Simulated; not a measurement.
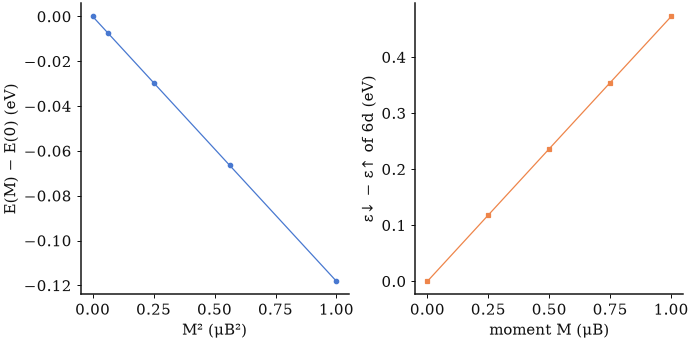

For Ds in [Rn] 5f14 6d9 7s1, the spin moment of the 6d shell is fixed at a series of values. Level of theory: scalar-relativistic Kohn-Sham, BLYP, spin-polarised, spherical densities, point nucleus. Computed with the in-house radial solver. The plot shows the energy and the exchange splitting.

Q: Describe both curves.

A: The energy falls with the moment, to −0.118 eV at M = 1 μB, the largest moment run; with one electron or hole in the shell the exact energy would hardly depend on M, so most of the fall is the functional's fractional-spin error. A fit E = −I M²/4 gives an exchange integral I of about 0.47 eV, and the exchange splitting grows nearly in proportion to M, to 0.473 eV (0.47 eV per μB).

Timing: 5 timed runs behind this needed 0.54 to 0.55 s of wall time each (median 0.54 s), on one thread (processor not recorded).
